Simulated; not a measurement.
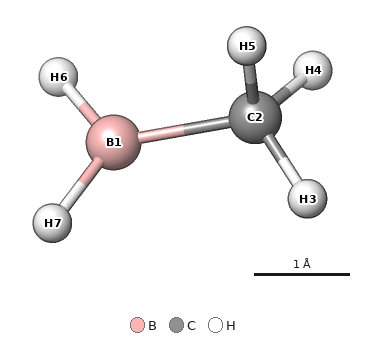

The structure as given in the input (ball-and-stick view, seen at a tilt; atoms are numbered from 1 in the order of the input).

**CH5B: nudged elastic band**

The run: nudged elastic band of CH5B. Method and program: RKS PBE-D4/def2-SVP.

One setting was made poor on purpose. It belongs to a series of runs on one base structure; here: band between the two ends. Figures and captions count atoms from 1; the log counts them from 0 in places.

The input:
```yaml
crystal:
  periodic: [false, false, false]
  atoms:
    - { symbol: B, position_ang: [0.445521, -0.01506, 0.043291] }
    - { symbol: C, position_ang: [0.806858, -0.082347, 1.554654] }
    - { symbol: H, position_ang: [-0.014474, -0.383647, 2.234157] }
    - { symbol: H, position_ang: [1.743021, -0.618804, 1.805047] }
    - { symbol: H, position_ang: [1.007655, 0.996464, 1.79014] }
    - { symbol: H, position_ang: [1.310736, -0.089449, -0.813475] }
    - { symbol: H, position_ang: [-0.700817, 0.192845, -0.318514] }
basis:
  gaussian: { orbitals: def2-SVP }
hamiltonian:
  xc: pbe
  dispersion: d4
neb:
  order_check: false
  images: 7
  f_tol: 0.2
  max_iterations: 60
  final_atoms:
    - { symbol: B, position_ang: [0.11002471, -0.03980661, -0.95586083] }
    - { symbol: C, position_ang: [1.04892649, -0.08844817, 1.5414795] }
    - { symbol: H, position_ang: [0.18220685, -0.6172889, 1.97632368] }
    - { symbol: H, position_ang: [1.99705871, -0.47398477, 1.96083479] }
    - { symbol: H, position_ang: [0.96201318, 1.00069251, 1.70133402] }
    - { symbol: H, position_ang: [1.12883219, -0.32060404, 0.41968283] }
    - { symbol: H, position_ang: [-0.83056213, 0.53944197, -0.348494] }
  initial_path:
    images:
      - { positions_ang: [[0.445521, -0.01506, 0.043291], [0.806858, -0.082347, 1.554654], [-0.014474, -0.383647, 2.234157], [1.743021, -0.618804, 1.805047], [1.007655, 0.996464, 1.79014], [1.310736, -0.089449, -0.813475], [-0.700817, 0.192845, -0.318514]] }
      - { positions_ang: [[0.33525623, -0.00814755, 0.03167961], [0.86942943, -0.06369912, 1.53019922], [0.00250321, -0.36586785, 2.13057193], [1.76165212, -0.6460402, 1.81003404], [1.07948349, 0.99924397, 1.80188981], [1.33155377, -0.06647565, -0.61940353], [-0.78137825, 0.1509884, -0.38967107]] }
      - { positions_ang: [[0.22499147, -0.00123509, 0.02006822], [0.93200085, -0.04505125, 1.50574444], [0.01948042, -0.34808871, 2.02698687], [1.78028324, -0.67327641, 1.81502108], [1.15131198, 1.00202395, 1.81363962], [1.35237154, -0.04350229, -0.42533207], [-0.86193949, 0.1091318, -0.46082815]] }
      - { positions_ang: [[0.1147267, 0.00567736, 0.00845682], [0.99457228, -0.02640337, 1.48128966], [0.03645763, -0.33030956, 1.9234018], [1.79891436, -0.70051261, 1.82000811], [1.22314046, 1.00480392, 1.82538942], [1.37318931, -0.02052894, -0.2312606], [-0.94250074, 0.06727521, -0.53198522]] }
      - { positions_ang: [[0.00446193, 0.01258982, -0.00315457], [1.0571437, -0.0077555, 1.45683488], [0.05343484, -0.31253042, 1.81981674], [1.81754548, -0.72774881, 1.82499515], [1.29496895, 1.0075839, 1.83713923], [1.39400708, 0.00244441, -0.03718914], [-1.02306198, 0.02541861, -0.60314229]] }
      - { positions_ang: [[0.03085263, -0.00050929, -0.24133113], [1.0550894, -0.02792867, 1.47799603], [0.08562785, -0.38872004, 1.85894347], [1.86242378, -0.6643078, 1.85895506], [1.21173001, 1.00586105, 1.80318793], [1.32771336, -0.0783177, 0.07702885], [-0.97493702, 0.15392445, -0.53948022]] }
      - { positions_ang: [[0.05724332, -0.0136084, -0.4795077], [1.0530351, -0.04810183, 1.49915719], [0.11782085, -0.46490966, 1.89807021], [1.90730209, -0.60086679, 1.89291497], [1.12849107, 1.0041382, 1.76923663], [1.26141964, -0.15907981, 0.19124685], [-0.92681206, 0.28243029, -0.47581815]] }
      - { positions_ang: [[0.08363401, -0.0267075, -0.71768427], [1.05098079, -0.068275, 1.52031835], [0.15001385, -0.54109928, 1.93719694], [1.9521804, -0.53742578, 1.92687488], [1.04525213, 1.00241535, 1.73528533], [1.19512591, -0.23984192, 0.30546484], [-0.87868709, 0.41093613, -0.41215607]] }
      - { positions_ang: [[0.11002471, -0.03980661, -0.95586083], [1.04892649, -0.08844817, 1.5414795], [0.18220685, -0.6172889, 1.97632368], [1.99705871, -0.47398477, 1.96083479], [0.96201318, 1.00069251, 1.70133402], [1.12883219, -0.32060404, 0.41968283], [-0.83056213, 0.53944197, -0.348494]] }
```

Run as:
```bash
dft run input.yaml --threads 1 --pin off --max-ram 2048MiB --backend cpu --events-out ev --progress --plain --runs-dir out
```

Output:
```
Engine: dft, aarch64-unknown-linux-gnu
Functional definition: PBE
  parameter kappa = 0.804
  parameter beta = 0.06672455060314922
  exchange = pbe_x(kappa = kappa, mu = beta*pi^2/3)
  correlation = pbe_c(beta = beta)
602 factors; their error is unknown
mean field evaluation 1: about -1783.6288 eV, gradient 4.8e1 eV
mean field evaluation 2: about -1777.3287 eV, gradient 6.5e1 eV
mean field evaluation 4: about -1789.7590 eV, gradient 1.3e0 eV
mean field evaluation 8: about -1789.7490 eV, gradient 2.6e-2 eV
mean field -1789.74897939 eV, -65.7720618572 hartree, gradient 3.7e-5 eV, S^2 0.000000; 0 other end points of the search recorded, 0 dependent functions left out
the calculation of the forces begins
reference -1789.74900894 eV, -65.7720629432 hartree; 8, 8 occupied and 45, 45 virtual orbitals, 602 factors
602 factors; their error is unknown
mean field evaluation 16: about -1765.2003 eV, gradient 7.8e1 eV
mean field -1785.85895729 eV, -65.6291061817 hartree, gradient 1.2e-5 eV, S^2 0.000000; 0 other end points of the search recorded, 0 dependent functions left out
[... from here on the field's lines of each further geometry are left out, up to the last ...]
NEB iter   1: max|band force component| = 9.022e0 eV/Å  barrier→ = 5.2699 eV  barrier← = 1.3875 eV  Δτ_max = 0.2000 Å  (246 SCF iters)
NEB iter   2: max|band force component| = 4.368e0 eV/Å  barrier→ = 4.2646 eV  barrier← = 0.3822 eV  Δτ_max = 0.2000 Å  (188 SCF iters)
NEB iter   3: max|band force component| = 2.076e0 eV/Å  barrier→ = 4.0993 eV  barrier← = 0.2169 eV  Δτ_max = 0.1839 Å  (177 SCF iters)
NEB iter   4: max|band force component| = 1.257e0 eV/Å  barrier→ = 4.0447 eV  barrier← = 0.1623 eV  Δτ_max = 0.1082 Å  (187 SCF iters)
NEB iter   5: max|band force component| = 5.660e-1 eV/Å  barrier→ = 4.0135 eV  barrier← = 0.1311 eV  Δτ_max = 0.0788 Å  (181 SCF iters)
NEB iter   6: max|band force component| = 3.534e-1 eV/Å  barrier→ = 4.0069 eV  barrier← = 0.1245 eV  CI = image 6  Δτ_max = 0.0333 Å  (184 SCF iters)
the calculation of the forces begins
reference -1785.82841134 eV, -65.6279836389 hartree; 8, 8 occupied and 45, 45 virtual orbitals, 602 factors
602 factors; their error is unknown
mean field -1785.73648408 eV, -65.6246053744 hartree, gradient 1.3e-5 eV, S^2 0.000000; 1 other end points of the search recorded, 0 dependent functions left out
the calculation of the forces begins
reference -1785.73651403 eV, -65.6246064749 hartree; 8, 8 occupied and 45, 45 virtual orbitals, 602 factors
NEB iter   7: max|band force component| = 9.331e-2 eV/Å  barrier→ = 4.0061 eV  barrier← = 0.1237 eV  CI = image 6  Δτ_max = 0.0000 Å  (350 SCF iters)
```

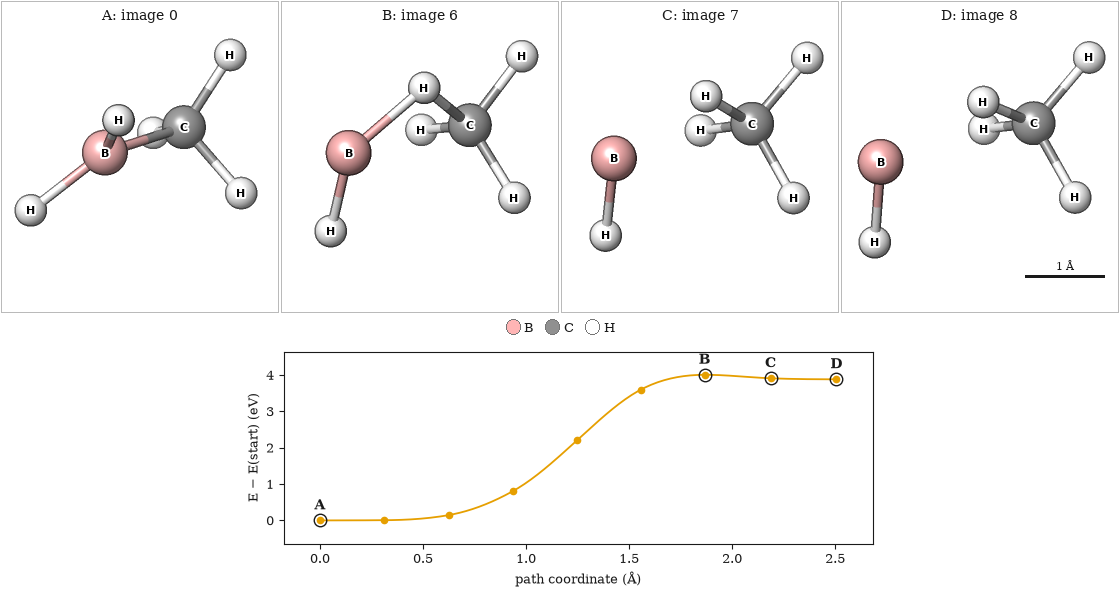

Images of the last band (counted from 0; ball-and-stick, seen at a tilt) above the energy along the path; the line is a cubic interpolation that uses the forces. The highest image is number 6, 4.006 eV above the start and 0.124 eV above the end (the climbing image); the end lies 3.882 eV above the start. The path is 2.51 Å long. The band converged in 7 iterations.

```
Total energy: -1785.80419644 eV, -65.6270937576 hartree
Atom 0 at     0.243172    -0.038919    -0.584763 Å, force    -0.034921     0.010053    -0.000808 eV/Å
Atom 1 at     0.948577    -0.049293     1.451526 Å, force     0.017732     0.025199    -0.003868 eV/Å
Atom 2 at     0.093686    -0.572676     1.913057 Å, force    -0.000320    -0.014933     0.008802 eV/Å
Atom 3 at     1.913300    -0.473050     1.795018 Å, force    -0.012069     0.016352     0.009769 eV/Å
Atom 4 at     0.909096     1.041673     1.620168 Å, force    -0.002364     0.002782     0.032405 eV/Å
Atom 5 at     1.253526    -0.383502     0.204218 Å, force     0.007478    -0.037778    -0.030447 eV/Å
Atom 6 at    -0.762857     0.475768    -0.103925 Å, force     0.024465    -0.001675    -0.015853 eV/Å
Dipole moment:     0.016692     0.072591     0.550369 e Å
this run last wrote the band of iteration 7 to [file]
```

The last band as extended XYZ (Å, eV, eV/Å):
```
7
Properties=species:S:1:pos:R:3:forces:R:3 image=0 energy=-1789.81029
B     0.4455   -0.0151    0.0433   -0.0002   0.0000  -0.0008
C     0.8069   -0.0823    1.5547    0.0000   0.0000   0.0006
H    -0.0145   -0.3836    2.2342   -0.0007   0.0003   0.0003
H     1.7430   -0.6188    1.8050    0.0005  -0.0007  -0.0004
H     1.0077    0.9965    1.7901    0.0005   0.0006   0.0003
H     1.3107   -0.0894   -0.8135   -0.0003   0.0005   0.0003
H    -0.7008    0.1928   -0.3185    0.0002  -0.0007  -0.0003
7
Properties=species:S:1:pos:R:3:forces:R:3 image=1 energy=-1789.80413
B     0.4545   -0.0185    0.0393    0.0226  -0.0281   0.0008
C     0.8279   -0.0618    1.5494    0.0307   0.0178   0.0115
H     0.0244   -0.4719    2.1962   -0.0233   0.0190   0.0010
H     1.8000   -0.5245    1.8053   -0.0084  -0.0093   0.0040
H     0.8860    1.0187    1.8391    0.0071  -0.0103   0.0161
H     1.2683   -0.2738   -0.8321   -0.0049   0.0231  -0.0244
H    -0.6626    0.3317   -0.3017   -0.0238  -0.0121  -0.0090
7
Properties=species:S:1:pos:R:3:forces:R:3 image=2 energy=-1789.66306
B     0.4179   -0.0159    0.0377    0.2757  -0.0298   0.2774
C     0.8302   -0.0270    1.5248    0.0063   0.0435   0.1646
H     0.0621   -0.5518    2.1261   -0.0690   0.1340   0.3067
H     1.8343   -0.4486    1.7165   -0.0527   0.0012   0.1291
H     0.8207    1.0477    1.8234   -0.0799  -0.0270   0.2840
H     1.3162   -0.4250   -0.6601   -0.2979   0.0482  -0.8806
H    -0.6829    0.4206   -0.2731    0.2174  -0.1700  -0.2812
7
Properties=species:S:1:pos:R:3:forces:R:3 image=3 energy=-1789.00085
B     0.3703   -0.0036   -0.0176    0.6135  -0.0850   1.7297
C     0.8366   -0.0171    1.4720   -0.2446   0.1487   0.3456
H     0.0714   -0.5734    2.0409   -0.2007   0.2270   0.6444
H     1.8456   -0.4375    1.6852   -0.2764   0.0669  -0.1264
H     0.8393    1.0591    1.7495   -0.2174   0.0846   0.5462
H     1.3916   -0.4603   -0.4141   -0.0880  -0.1913  -2.4473
H    -0.7562    0.4327   -0.2207    0.4137  -0.2510  -0.6922
7
Properties=species:S:1:pos:R:3:forces:R:3 image=4 energy=-1787.60239
B     0.3191   -0.0131   -0.1725    0.7849   0.1521   3.6292
C     0.8593   -0.0179    1.4318   -0.7645   0.2732  -0.1643
H     0.0870   -0.5784    1.9861   -0.2318   0.2144   0.6364
H     1.8693   -0.4381    1.7046   -0.5282   0.1481  -0.4890
H     0.8630    1.0605    1.6888   -0.2356   0.1415   0.5330
H     1.3946   -0.4607   -0.1768    0.9522  -0.7989  -3.2304
H    -0.7938    0.4478   -0.1667    0.0229  -0.1305  -0.9149
7
Properties=species:S:1:pos:R:3:forces:R:3 image=5 energy=-1786.20910
B     0.2835   -0.0228   -0.3847    0.4004   0.0668   1.9140
C     0.8988   -0.0282    1.4414   -0.5724   0.1993  -0.0821
H     0.0907   -0.5806    1.9478   -0.1510   0.0739   0.3403
H     1.8915   -0.4517    1.7434   -0.3253   0.0981  -0.3818
H     0.8811    1.0542    1.6559   -0.1179   0.1544   0.2892
H     1.3396   -0.4292    0.0178    0.8617  -0.6061  -1.7290
H    -0.7867    0.4582   -0.1264   -0.0955   0.0136  -0.3505
7
Properties=species:S:1:pos:R:3:forces:R:3 image=6 energy=-1785.80417
B     0.2432   -0.0389   -0.5848   -0.0349   0.0101  -0.0008
C     0.9486   -0.0493    1.4515    0.0177   0.0252  -0.0039
H     0.0937   -0.5727    1.9131   -0.0003  -0.0149   0.0088
H     1.9133   -0.4731    1.7950   -0.0121   0.0164   0.0098
H     0.9091    1.0417    1.6202   -0.0024   0.0028   0.0324
H     1.2535   -0.3835    0.2042    0.0075  -0.0378  -0.0304
H    -0.7629    0.4758   -0.1039    0.0245  -0.0017  -0.0159
7
Properties=species:S:1:pos:R:3:forces:R:3 image=7 energy=-1785.89998
B     0.1619   -0.0343   -0.7922   -0.0449  -0.0100  -0.1562
C     1.0137   -0.0748    1.4814    0.0460   0.0048   0.0204
H     0.1280   -0.5869    1.8971    0.0415  -0.0192  -0.0155
H     1.9511   -0.4740    1.9090    0.0468  -0.0069   0.0798
H     0.9384    1.0183    1.6224    0.0286  -0.0234   0.0094
H     1.1895   -0.3426    0.3445   -0.0796   0.0337   0.0952
H    -0.7842    0.4942   -0.1668   -0.0383   0.0210  -0.0331
7
Properties=species:S:1:pos:R:3:forces:R:3 image=8 energy=-1785.92787
B     0.1100   -0.0398   -0.9559    0.0004   0.0011   0.0031
C     1.0489   -0.0884    1.5415   -0.0061  -0.0032   0.0104
H     0.1822   -0.6173    1.9763   -0.0008   0.0023   0.0020
H     1.9971   -0.4740    1.9608    0.0012  -0.0024  -0.0026
H     0.9620    1.0007    1.7013   -0.0008   0.0054   0.0002
H     1.1288   -0.3206    0.4197    0.0047  -0.0007  -0.0133
H    -0.8306    0.5394   -0.3485    0.0013  -0.0025   0.0003
```

Key numbers:

- outcome: converged
- barrier, forward: 4.006 eV
- barrier, backward: 0.124 eV
- hardware: 1 thread of Arm Neoverse N1, 24 GiB of memory available, shared host
- wall time: 74 s
- peak memory: 0.091 GiB

A deliberately poor setting: loose force. The order of the saddle point was not checked.
